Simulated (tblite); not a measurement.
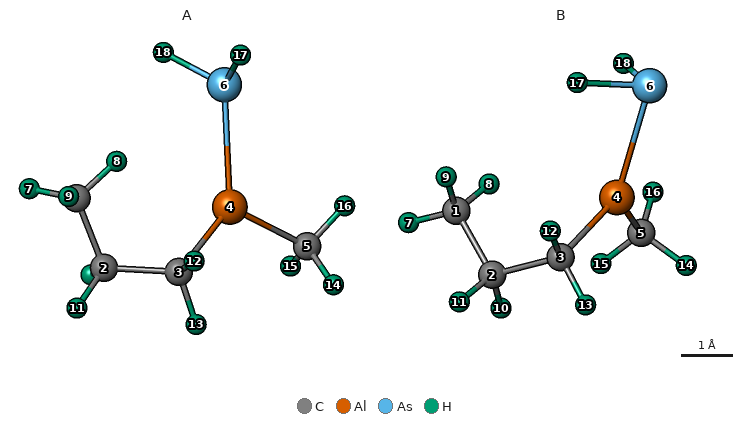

Two geometries of C4H12AlAs, drawn at one scale. One is the start of a relaxation, the other its converged end. Style: ball-and-stick. Shown at a tilt.

Theory: tblite, GFN2-xTB geometry optimisation, gas phase. 

Question: Which one is relaxed?

Answer: Structure B is the relaxed one. H18 moves most after the best rigid fit: 1.79 Å. By element the largest moves are H 1.79 Å, As 1.54 Å, C 0.86 Å, Al 0.61 Å. Some distances before and after: C2–C3 1.483 → 1.537 Å, C2–H10 1.140 → 1.093 Å, As6–H18 1.545 → 1.517 Å, C1–H7 1.113 → 1.088 Å. Bond angles that change, for instance: Al4–As6–H18 114.8° → 83.5°, Al4–As6–H17 115.0° → 84.1°, H17–As6–H18 115.6° → 88.4°. Among other motions, groups turn about C3–Al4 by about 65°, Al4–C5 by about 40°, C1–C2 by about 25°. The energy falls by 30.6 kcal/mol in 207 geometry steps. The run took 2.8 s on 1 thread of Arm Neoverse N1, with other jobs on the host.
